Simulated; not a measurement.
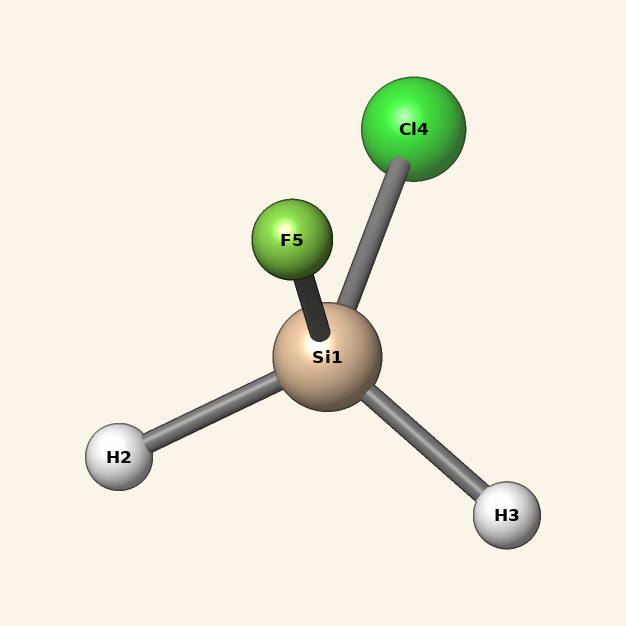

Atoms carry their numbers in the input. Computed geometry: PBE0-D4/def2-TZVP optimisation.

Estimate the angles H2–Si1–H3, H2–Si1–Cl4, H2–Si1–F5, Cl4–Si1–F5.

```csv
angle,degrees
H2–Si1–H3,113.6
H2–Si1–Cl4,108.8
H2–Si1–F5,108.4
Cl4–Si1–F5,108.8
```

The PBE0-D4/def2-TZVP relaxation behind this (5 atoms in its input) needed 5.5 s of wall time on 4 threads of Arm Neoverse V2. The host was shared with other jobs. The program was a development build.
